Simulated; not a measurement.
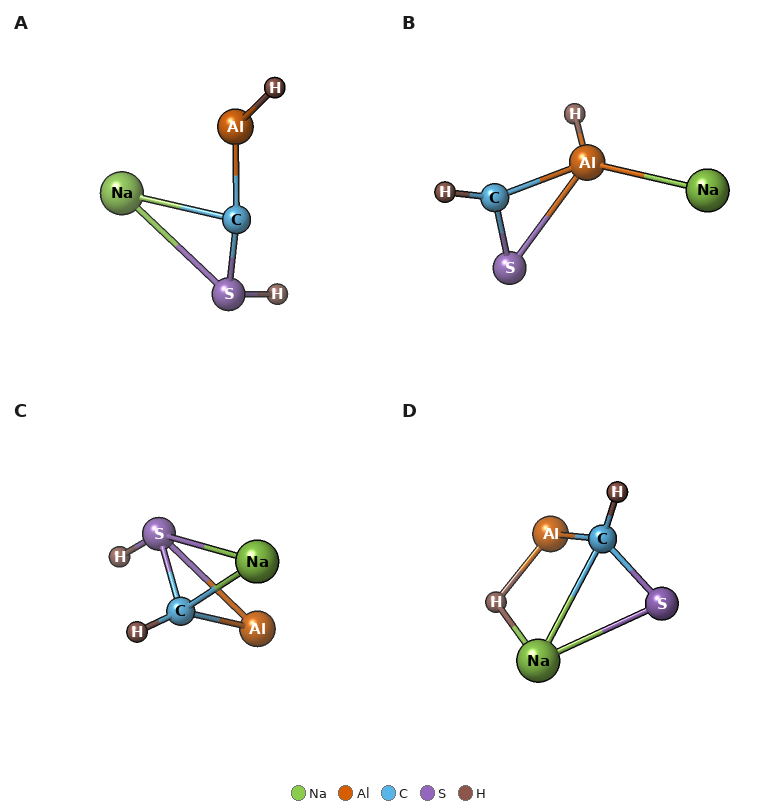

4 stationary structures of one formula. Geometries: PBE0-D4/def2-TZVP. Electronic energies: RHF-CCSD(T) (frozen core)/def2-TZVPP, without zero-point energy. No frequency run is at hand to confirm each as a minimum.

Which is lowest in energy, and by how much?

D is lowest (C1); C lies 0.7 kcal/mol above it (C1), B lies 2.4 kcal/mol above it (C1), A lies 31.0 kcal/mol above it (C1).

Time and hardware: 4 timed runs behind this (CCSD(T)/def2-TZVPP; inputs of 6 atoms) took 48 to 59 s of wall time each, on 2 threads of Arm Neoverse V2. The hosts were shared, so the times are rough. The program was a development build.
